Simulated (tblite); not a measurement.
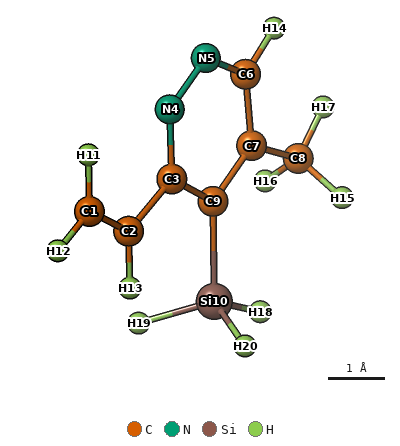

Fig. 1: The structure as given in the input (ball-and-stick view, seen at a tilt; atoms are numbered from 1 in the order of the input).

# Run report: C7H10N2Si, frequency calculation

C7H10N2Si, SMILES C=Cc1nncc(C)c1[SiH3], computed with GFN2-xTB harmonic vibrations, gas phase (tblite 0.8.0).

### Input file
```
{"job": {"kind": "ir", "xc": "GFN2-xTB", "basis": "xTB"}, "charge": 0, "multiplicity": 1}
C      3.452454    -0.121824     0.440383
C      2.259584     0.392816     0.168549
C      1.027289    -0.386893     0.220779
N      1.171419    -1.664429     0.563180
N      0.153446    -2.456421     0.644357
C     -1.055538    -2.002400     0.385594
C     -1.320301    -0.679620     0.017200
C     -2.728993    -0.260575    -0.256111
C     -0.231621     0.184894    -0.074590
Si    -0.388901     2.011662    -0.560457
H      3.547422    -1.158533     0.714414
H      4.351353     0.469123     0.396846
H      2.154361     1.433423    -0.107717
H     -1.852008    -2.728899     0.476391
H     -3.026802     0.540253     0.418581
H     -2.827142     0.104597    -1.277010
H     -3.406981    -1.100242    -0.120226
H     -1.777825     2.382417    -0.822318
H      0.387325     2.226943    -1.783589
H      0.106313     2.824387     0.552707
```

The first line tells a small driver script what to run in tblite; the rest is the geometry in Å.

Machine: 1 CPU thread, shared host.

Command:
```bash
OMP_NUM_THREADS=1 python <driver script> task.json out
```

### The program's output
```
mode    cm-1     km/mol
  1      10.1      0.03
  2      50.9      2.98
  3     127.8      0.05
  4     159.8      0.36
  5     163.3      3.51
  6     184.4      0.89
  7     232.7      0.33
  8     241.9      0.85
  9     328.9      3.46
 10     382.4      8.77
 11     414.4      0.86
 12     463.9      4.20
 13     465.2      5.14
 14     543.1      0.59
 15     574.9     85.64
 16     576.9     46.72
 17     634.2      3.41
 18     657.0      0.98
 19     759.4    230.27
 20     762.3      9.09
 21     802.4     34.39
 22     816.9    347.66
 23     819.7    141.05
 24     867.9      0.21
 25     903.1      5.52
 26     953.8      5.90
 27    1009.1     27.33
 28    1013.7     13.01
 29    1018.7      8.13
 30    1036.5      5.89
 31    1105.1      5.79
 32    1184.3     16.81
 33    1211.5      0.04
 34    1282.0      0.09
 35    1299.8     34.80
 36    1339.9     30.47
 37    1389.1     14.15
 38    1401.3     26.11
 39    1405.3     27.11
 40    1475.6      6.44
 41    1477.1      8.94
 42    1505.7     34.72
 43    1513.4     46.62
 44    1664.3      5.61
 45    2252.0    201.77
 46    2260.1    419.97
 47    2286.5    228.05
 48    3014.3     20.46
 49    3022.9     16.91
 50    3039.2     16.91
 51    3057.9     35.91
 52    3058.3     50.71
 53    3107.4     11.16
 54    3144.0     21.48
```

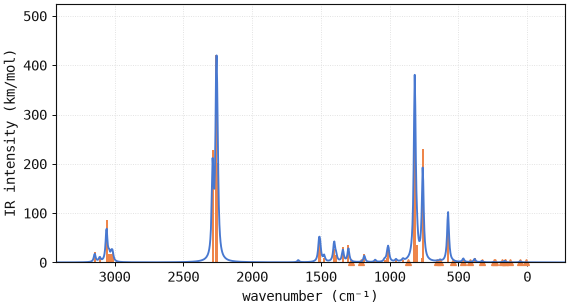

Fig. 2: Harmonic infrared spectrum, unscaled: sticks (degenerate modes added up, dark ones marked on the axis) with a Lorentzian envelope of 16 cm⁻¹ full width, scaled to the tallest stick. 54 modes from 10 to 3144 cm⁻¹, none imaginary. The strongest line is at 2260 cm⁻¹ (420 km/mol).

### Summary

```tsv
quantity	value
outcome	converged
total energy	−750.9353 eV
zero-point energy	92.1670 kcal/mol
wall time	0.76 s
peak memory	0.18 GiB
```

Hardware: one thread of Arm Neoverse V2. The machine was shared with other jobs.
